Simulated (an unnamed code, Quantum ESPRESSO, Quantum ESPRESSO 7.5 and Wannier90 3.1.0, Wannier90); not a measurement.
## Ballistic channels from Wannier functions: straight B chain, spacing 1.55 Å

Aim: a Wannier model and the conductance steps that follow from it, for this wire: straight B chain, spacing 1.55 Å.

Calculated with Quantum ESPRESSO 7.5 and Wannier90 3.1.0; plane-wave DFT, PBE, GBRV ultrasoft pseudopotentials (cross-check by the unnamed code with PAW datasets).

### Step 1. The starting structure

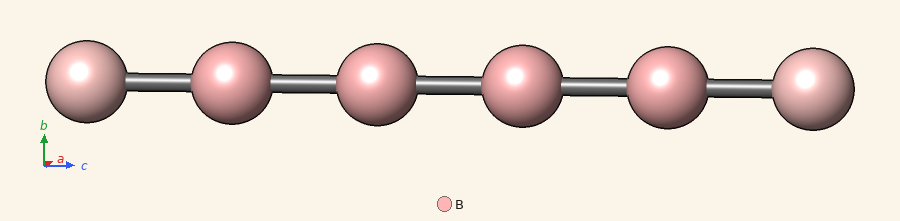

Start, viewed from the side, with the c axis across the page; boron pink. 1×1×3 cells are drawn. Some periodic images of atoms are drawn too.

The cell holds 1 atom: 1 B. Cell: a = 8.000 Å, b = 8.000 Å, c = 1.550 Å, α = 90.0°, β = 90.0°, γ = 90.0°. Vacuum lies along a and b. The structure's axis is c.

### Step 2. Self-consistent run

Contents of scf.in:

```
&control
  prefix = 'scf'
  outdir = './out'
  pseudo_dir = './pseudo'
  calculation = 'scf'
  tprnfor = .true.
/
&system
  ibrav = 0
  nat = 1
  ntyp = 1
  ecutwfc = 34
  ecutrho = 170
  occupations = 'smearing'
  smearing = 'mv'
  degauss = 0.005
/
&electrons
  conv_thr = 1e-07
  mixing_beta = 0.4
  electron_maxstep = 120
  mixing_mode = 'local-TF'
/
ATOMIC_SPECIES
  B   10.8100  b_pbe_v1.4.uspp.F.UPF
CELL_PARAMETERS angstrom
  8.00000000000000 0.00000000000000 0.00000000000000
  0.00000000000000 8.00000000000000 0.00000000000000
  0.00000000000000 0.00000000000000 1.55000000000000
ATOMIC_POSITIONS crystal
  B   0.000000000000 0.000000000000 0.000000000000
K_POINTS automatic
  1 1 48 0 0 0
```

Command:

```console
$ OMP_NUM_THREADS=1 mpirun -n 4 pw.x -nk 2 -in scf.in > scf.out
```

The log of the run:

```text
Program PWSCF v.7.5 starts
[citation notice left out]

     Parallel version (MPI & OpenMP), running on       4 processor cores
     Number of MPI processes:                 4
     Threads/MPI process:                     1

     MPI processes distributed on     1 nodes
[...]
Current dimensions of program PWSCF are:
     Max number of different atomic species (ntypx) = 10
     Max number of k-points (npk) =  40000
     Max angular momentum in pseudopotentials (lmaxx) =  4
     Message from routine setup:
     using ibrav=0 with symmetry is DISCOURAGED, use correct ibrav instead

     K-points division:     npool     =       2
     R & G space division:  proc/nbgrp/npool/nimage =       2
     Subspace diagonalization in iterative solution of the eigenvalue problem:
     a serial algorithm will be used

     Parallelization info
     --------------------
     sticks:   dense  smooth     PW     G-vecs:    dense   smooth      PW
     Min        1545    1234    434                12472     8995    1853
     Max        1548    1235    435                12473     8996    1854
     Sum        3093    2469    869                24945    17991    3707

     Using Slab Decomposition

     bravais-lattice index     =            0
     lattice parameter (alat)  =      15.1178  a.u.
     unit-cell volume          =     669.4348 (a.u.)^3
     number of atoms/cell      =            1
     number of atomic types    =            1
     number of electrons       =         3.00
     number of Kohn-Sham states=            6
     kinetic-energy cutoff     =      34.0000  Ry
     charge density cutoff     =     170.0000  Ry
     scf convergence threshold =      1.0E-07
     mixing beta               =       0.4000
     number of iterations used =            8  local-TF  mixing
     Exchange-correlation=  SLA  PW   PBX  PBC
                           (   1   4   3   4   0   0   0)

     celldm(1)=  15.117809  celldm(2)=   0.000000  celldm(3)=   0.000000
     celldm(4)=   0.000000  celldm(5)=   0.000000  celldm(6)=   0.000000

     crystal axes: (cart. coord. in units of alat)
               a(1) = (   1.000000   0.000000   0.000000 )
               a(2) = (   0.000000   1.000000   0.000000 )
               a(3) = (   0.000000   0.000000   0.193750 )

     reciprocal axes: (cart. coord. in units 2 pi/alat)
               b(1) = (  1.000000  0.000000  0.000000 )
               b(2) = (  0.000000  1.000000  0.000000 )
               b(3) = (  0.000000  0.000000  5.161290 )

     PseudoPot. # 1 for B  read from file:
     ./pseudo/b_pbe_v1.4.uspp.F.UPF
     Pseudo is Ultrasoft + core correction, Zval =  3.0
     Generated by new atomic code, or converted to UPF format
     Using radial grid of  781 points,  4 beta functions with:
                l(1) =   0
                l(2) =   0
                l(3) =   1
                l(4) =   1
     Q(r) pseudized with  8 coefficients,  rinner =    1.100   1.100   1.100

     atomic species   valence    mass     pseudopotential
     B                 3.00    10.81000     B ( 1.00)

     16 Sym. Ops., with inversion, found

   Cartesian axes

     site n.     atom                  positions (alat units)
         1        B      tau(   1) = (   0.0000000   0.0000000   0.0000000  )

     number of k points=    25  Marzari-Vanderbilt smearing, width (Ry)=  0.0050
                       cart. coord. in units 2pi/alat
        k(    1) = (   0.0000000   0.0000000   0.0000000), wk =   0.0416667
        k(    2) = (   0.0000000   0.0000000   0.1075269), wk =   0.0833333
        k(    3) = (   0.0000000   0.0000000   0.2150538), wk =   0.0833333
        k(    4) = (   0.0000000   0.0000000   0.3225806), wk =   0.0833333
        k(    5) = (   0.0000000   0.0000000   0.4301075), wk =   0.0833333
        k(    6) = (   0.0000000   0.0000000   0.5376344), wk =   0.0833333
        k(    7) = (   0.0000000   0.0000000   0.6451613), wk =   0.0833333
        k(    8) = (   0.0000000   0.0000000   0.7526882), wk =   0.0833333
        k(    9) = (   0.0000000   0.0000000   0.8602151), wk =   0.0833333
        k(   10) = (   0.0000000   0.0000000   0.9677419), wk =   0.0833333
[...]
k(   25) = (   0.0000000   0.0000000  -2.5806452), wk =   0.0416667

     Dense  grid:    24945 G-vectors     FFT dimensions: (  64,  64,  15)

     Smooth grid:    17991 G-vectors     FFT dimensions: (  60,  60,  12)

     Estimated max dynamical RAM per process >      14.58 MB

     Estimated total dynamical RAM >      52.25 MB

     Initial potential from superposition of free atoms

     starting charge       2.9997, renormalised to       3.0000

     negative rho (up, down):  5.314E-07 0.000E+00
     Starting wfcs are    4 randomized atomic wfcs +    2 random wfcs

     total cpu time spent up to now is        0.6 secs

     per-process dynamical memory:    12.3 Mb

     Self-consistent Calculation

     iteration #  1     ecut=    34.00 Ry     beta= 0.40
     Davidson diagonalization with overlap
     ethr =  1.00E-02,  avg # of iterations =  6.2

     total cpu time spent up to now is        0.8 secs

     total energy              =      -6.29806639 Ry
     estimated scf accuracy    <       0.12880934 Ry

     iteration #  2     ecut=    34.00 Ry     beta= 0.40
[...]
total energy              =      -6.26297812 Ry
     estimated scf accuracy    <       0.06868773 Ry

     iteration #  3     ecut=    34.00 Ry     beta= 0.40
[...]
total energy              =      -6.27085631 Ry
     estimated scf accuracy    <       0.00377947 Ry

     iteration #  4     ecut=    34.00 Ry     beta= 0.40
[...]
total energy              =      -6.26950429 Ry
     estimated scf accuracy    <       0.00192208 Ry

     iteration #  5     ecut=    34.00 Ry     beta= 0.40
[...]
negative rho (up, down):  1.628E-04 0.000E+00

[...]
total energy              =      -6.27029416 Ry
     estimated scf accuracy    <       0.00039832 Ry

     iteration #  6     ecut=    34.00 Ry     beta= 0.40
[...]
negative rho (up, down):  1.943E-04 0.000E+00

[...]
total energy              =      -6.27033071 Ry
     estimated scf accuracy    <       0.00001319 Ry

     iteration #  7     ecut=    34.00 Ry     beta= 0.40
[...]
c_bands:  1 eigenvalues not converged
[...]
negative rho (up, down):  2.154E-06 0.000E+00

[...]
total energy              =      -6.27035752 Ry
     estimated scf accuracy    <       0.00000257 Ry

     iteration #  8     ecut=    34.00 Ry     beta= 0.40
[...]
negative rho (up, down):  3.651E-08 0.000E+00

[...]
total energy              =      -6.27035818 Ry
     estimated scf accuracy    <       0.00000017 Ry

     iteration #  9     ecut=    34.00 Ry     beta= 0.40
[...]
negative rho (up, down):  8.971E-07 0.000E+00

[...]
total energy              =      -6.27035818 Ry
     estimated scf accuracy    <       0.00000011 Ry

     iteration # 10     ecut=    34.00 Ry     beta= 0.40
[...]
negative rho (up, down):  3.584E-07 0.000E+00

[...]
End of self-consistent calculation

          k = 0.0000 0.0000 0.0000 (  2289 PWs)   bands (ev):

   -12.8047  -5.6251  -5.6251   0.1003   1.8133   2.6031

          k = 0.0000 0.0000 0.1075 (  2257 PWs)   bands (ev):

   -12.7880  -5.5989  -5.5989   0.1262   1.8406   2.6301

          k = 0.0000 0.0000 0.2151 (  2245 PWs)   bands (ev):

   -12.7382  -5.5206  -5.5206   0.2039   1.9220   2.7109

          k = 0.0000 0.0000 0.3226 (  2237 PWs)   bands (ev):

   -12.6554  -5.3902  -5.3902   0.3334   2.0579   2.8455

          k = 0.0000 0.0000 0.4301 (  2241 PWs)   bands (ev):

   -12.5403  -5.2079  -5.2079   0.5144   2.2481   3.0340

          k = 0.0000 0.0000 0.5376 (  2249 PWs)   bands (ev):

   -12.3934  -4.9737  -4.9737   0.7467   2.4926   3.2763

[...]
the Fermi energy is    -4.6784 ev

!    total energy              =      -6.27035819 Ry
     estimated scf accuracy    <          1.7E-09 Ry
     smearing contrib. (-TS)   =      -0.00013674 Ry
     internal energy E=F+TS    =      -6.27022145 Ry

     The total energy is F=E-TS. E is the sum of the following terms:
     one-electron contribution =     -10.35115986 Ry
     hartree contribution      =       5.54840961 Ry
     xc contribution           =      -2.78699976 Ry
     ewald contribution        =       1.31952856 Ry

     convergence has been achieved in  10 iterations

     negative rho (up, down):  3.584E-07 0.000E+00

     Forces acting on atoms (cartesian axes, Ry/au):

     atom    1 type  1   force =     0.00000000    0.00000000    0.00000000

     Total force =     0.000000     Total SCF correction =     0.000000

[...]
=------------------------------------------------------------------------------=
   JOB DONE.
=------------------------------------------------------------------------------=
```

Wall time 2.6 s (4 MPI ranks of Intel Xeon Platinum 8488C (Sapphire Rapids), shared host); peak memory 0.23 GiB; 9.8 s of CPU time.

This step gave:

* free energy: -85.3126 eV
* Fermi energy: -4.678 eV

The run needed 10 iterations to bring the estimated error under 1e-07 Ry.

### Step 3. Full uniform mesh without symmetry

Wannier90 needs the states on a whole uniform mesh, listed point by point, without symmetry.

Contents of nscf.in:

```
&control
  prefix = 'nscf'
  outdir = './out'
  pseudo_dir = './pseudo'
  calculation = 'nscf'
/
&system
  ibrav = 0
  nat = 1
  ntyp = 1
  ecutwfc = 34
  ecutrho = 170
  occupations = 'smearing'
  smearing = 'mv'
  degauss = 0.005
  nosym = .true.
  noinv = .true.
  nbnd = 25
/
&electrons
  conv_thr = 1e-08
  mixing_beta = 0.4
  electron_maxstep = 120
  mixing_mode = 'local-TF'
  diago_full_acc = .true.
/
ATOMIC_SPECIES
  B   10.8100  b_pbe_v1.4.uspp.F.UPF
CELL_PARAMETERS angstrom
  8.00000000000000 0.00000000000000 0.00000000000000
  0.00000000000000 8.00000000000000 0.00000000000000
  0.00000000000000 0.00000000000000 1.55000000000000
ATOMIC_POSITIONS crystal
  B   0.000000000000 0.000000000000 0.000000000000
K_POINTS crystal
24
  0.0000000000 0.0000000000 0.0000000000 0.0416666667
  0.0000000000 0.0000000000 0.0416666667 0.0416666667
  0.0000000000 0.0000000000 0.0833333333 0.0416666667
  0.0000000000 0.0000000000 0.1250000000 0.0416666667
  0.0000000000 0.0000000000 0.1666666667 0.0416666667
  0.0000000000 0.0000000000 0.2083333333 0.0416666667
  0.0000000000 0.0000000000 0.2500000000 0.0416666667
  0.0000000000 0.0000000000 0.2916666667 0.0416666667
  0.0000000000 0.0000000000 0.3333333333 0.0416666667
  0.0000000000 0.0000000000 0.3750000000 0.0416666667
  0.0000000000 0.0000000000 0.4166666667 0.0416666667
  0.0000000000 0.0000000000 0.4583333333 0.0416666667
  0.0000000000 0.0000000000 0.5000000000 0.0416666667
  0.0000000000 0.0000000000 0.5416666667 0.0416666667
  0.0000000000 0.0000000000 0.5833333333 0.0416666667
  0.0000000000 0.0000000000 0.6250000000 0.0416666667
  0.0000000000 0.0000000000 0.6666666667 0.0416666667
  0.0000000000 0.0000000000 0.7083333333 0.0416666667
  0.0000000000 0.0000000000 0.7500000000 0.0416666667
  0.0000000000 0.0000000000 0.7916666667 0.0416666667
  0.0000000000 0.0000000000 0.8333333333 0.0416666667
  0.0000000000 0.0000000000 0.8750000000 0.0416666667
  0.0000000000 0.0000000000 0.9166666667 0.0416666667
  0.0000000000 0.0000000000 0.9583333333 0.0416666667
```

Command:

```console
$ cp -r out/scf.save out/nscf.save
$ cp out/scf.xml out/nscf.xml
$ OMP_NUM_THREADS=1 mpirun -n 4 pw.x -nk 1 -in nscf.in > nscf.out
```

The log of the run:

```text
[banner, memory and clock lines left out]
Program PWSCF v.7.5 starts
[citation notice left out]

[...]
bravais-lattice index     =            0
     lattice parameter (alat)  =      15.1178  a.u.
     unit-cell volume          =     669.4348 (a.u.)^3
     number of atoms/cell      =            1
     number of atomic types    =            1
     number of electrons       =         3.00
     number of Kohn-Sham states=           25
     kinetic-energy cutoff     =      34.0000  Ry
     charge density cutoff     =     170.0000  Ry
     Exchange-correlation=  SLA  PW   PBX  PBC
                           (   1   4   3   4   0   0   0)

[...]
PseudoPot. # 1 for B  read from file:
     ./pseudo/b_pbe_v1.4.uspp.F.UPF
     Pseudo is Ultrasoft + core correction, Zval =  3.0
     Generated by new atomic code, or converted to UPF format
     Using radial grid of  781 points,  4 beta functions with:
                l(1) =   0
                l(2) =   0
                l(3) =   1
                l(4) =   1
     Q(r) pseudized with  8 coefficients,  rinner =    1.100   1.100   1.100

     atomic species   valence    mass     pseudopotential
     B                 3.00    10.81000     B ( 1.00)

     No symmetry found

[...]
number of k points=    24  Marzari-Vanderbilt smearing, width (Ry)=  0.0050
[...]
Dense  grid:    24945 G-vectors     FFT dimensions: (  64,  64,  15)

     Smooth grid:    17991 G-vectors     FFT dimensions: (  60,  60,  12)

     The potential is recalculated from file :
     ./out/nscf.save/charge-density

     negative rho (up, down):  3.584E-07 0.000E+00
     Starting wfcs are    4 randomized atomic wfcs +   21 random wfcs

     Band Structure Calculation
     Davidson diagonalization with overlap

     ethr =  3.33E-10,  avg # of iterations = 31.6

     End of band structure calculation

          k = 0.0000 0.0000 0.0000 (  2289 PWs)   bands (ev):

   -12.8040  -5.6244  -5.6244   0.1012   1.8145   2.6040   2.6040   3.1916
     3.4455   5.1039   5.1039   6.3836   6.8971   9.0709   9.4968   9.4968
    10.2193  11.1087  11.1963  11.1963  11.2886  13.9684  13.9684  16.2741
    16.4898

          k = 0.0000 0.0000 0.2151 (  2245 PWs)   bands (ev):

   -12.7374  -5.5199  -5.5199   0.2049   1.9232   2.7118   2.7118   3.3003
     3.5470   5.2116   5.2116   6.4758   7.0058   9.1796   9.6049   9.6049
    10.3210  11.2174  11.3049  11.3049  11.3973  14.0732  14.0732  16.3111
    16.5985

[...]
the Fermi energy is    -4.6777 ev
     (compare with:    -4.6784 eV, computed in scf)

[...]
```

Wall time 4.2 s (4 MPI ranks); peak memory 0.2 GiB; 16 s of CPU time.

### Step 4. Neighbour list from wannier90 -pp, with dis_win_max − E_F = 9.0

A first try, with customary settings: the .win file sets projections and windows, and states in the frozen window are kept exactly.

Contents of wan_try.win:

```
num_wann = 4
num_bands = 25
num_iter = 200
num_print_cycles = 20
conv_tol = 1e-8
conv_window = 5
guiding_centres = true
dis_num_iter = 1500
dis_conv_tol = 1e-8
dis_win_min = -15.6784
dis_win_max = 4.3216
dis_froz_max = -3.1784
search_shells = 120
fermi_energy = -4.6784

transport = true
transport_mode = bulk
one_dim_axis = z
dist_cutoff = 18.5
dist_cutoff_mode = one_dim
tran_win_min = -4.0
tran_win_max = 2.0
tran_energy_step = 0.02

bands_plot = true
bands_num_points = 96
begin kpoint_path
G 0.0 0.0 0.0 Z 0.0 0.0 0.5
end kpoint_path

begin projections
B:s;p
end projections

begin unit_cell_cart
ang
  8.0000000000 0.0000000000 0.0000000000
  0.0000000000 8.0000000000 0.0000000000
  0.0000000000 0.0000000000 1.5500000000
end unit_cell_cart

begin atoms_frac
  B  0.0000000000 0.0000000000 0.0000000000
end atoms_frac

mp_grid = 1 1 24
begin kpoints
  0.0 0.0 0.0000000000
  0.0 0.0 0.0416666667
  0.0 0.0 0.0833333333
  0.0 0.0 0.1250000000
  0.0 0.0 0.1666666667
  0.0 0.0 0.2083333333
  0.0 0.0 0.2500000000
  0.0 0.0 0.2916666667
  0.0 0.0 0.3333333333
  0.0 0.0 0.3750000000
  0.0 0.0 0.4166666667
  0.0 0.0 0.4583333333
  0.0 0.0 0.5000000000
  0.0 0.0 0.5416666667
  0.0 0.0 0.5833333333
  0.0 0.0 0.6250000000
  0.0 0.0 0.6666666667
  0.0 0.0 0.7083333333
  0.0 0.0 0.7500000000
  0.0 0.0 0.7916666667
  0.0 0.0 0.8333333333
  0.0 0.0 0.8750000000
  0.0 0.0 0.9166666667
  0.0 0.0 0.9583333333
end kpoints
```

Command:

```console
$ OMP_NUM_THREADS=1 wannier90.x -pp wan_try > wan_try.pp.log
```

### Step 5. Overlaps and projections

The follow-up step for that run.

Contents of wan_try.p2w.in:

```
&inputpp
  prefix = 'nscf'
  outdir = './out'
  seedname = 'wan_try'
  write_mmn = .true.
  write_amn = .true.
  write_unk = .false.
/
```

Command:

```console
$ OMP_NUM_THREADS=1 mpirun -n 4 pw2wannier90.x -in wan_try.p2w.in > wan_try.p2w.out
```

The job ended after 2.1 s (4 MPI ranks; peak memory 0.19 GiB).

(Continued in part 2 of 6.)

[Logs are printed without paths, hosts, clocks, repeated set-up lines and the standing remarks that a program may print on its own settings, such as how far it seeks lower states.]

[Hosts, paths, dates, database ids (printed as entryN), source tags and the programs' standing remarks are cut or masked in the printed files.]

[Maps of the electrostatic potential energy from the unnamed code leave out the sawtooth potential of an applied field or a dipole correction, so their vacuum need not be flat; planar profiles and work functions include it.]
